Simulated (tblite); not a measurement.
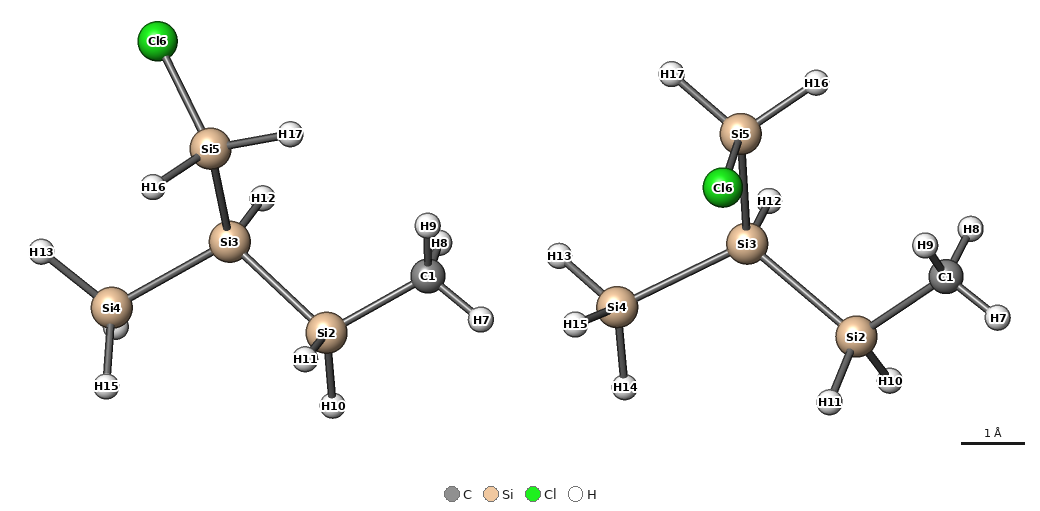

Two geometries of CH11ClSi4, drawn at one scale. One is the start of a relaxation, the other its converged end. The picture is a ball-and-stick view, seen at a tilt.

Method: GFN2-xTB geometry optimisation, gas phase in tblite 0.8.0. 

Which geometry has the lower energy?

Answer. The right one is the relaxed one. The energy falls by 13.3 kcal/mol in 300 geometry steps. The largest move after the best rigid fit is that of Cl6, 3.40 Å. By element the largest moves are Cl 3.40 Å, H 3.02 Å, Si 0.41 Å, C 0.35 Å. Near-neighbour distances that change, for instance: Si3–Si4 2.220 → 2.332 Å, Si2–Si3 2.238 → 2.343 Å, Si3–Si5 2.236 → 2.330 Å, C1–Si2 1.856 → 1.901 Å. Among the angles between lasting bonds that change: Si3–Si5–H16 106.7° → 117.0°, Cl6–Si5–H17 113.8° → 104.7°, Si3–Si5–H17 108.9° → 117.4°. Groups turn about Si3–Si5 by about 145°, Si3–Si4 by about 50°, Si2–Si3 by about 35°. The run took 5.1 s on 1 thread of Arm Neoverse N1 (shared host).
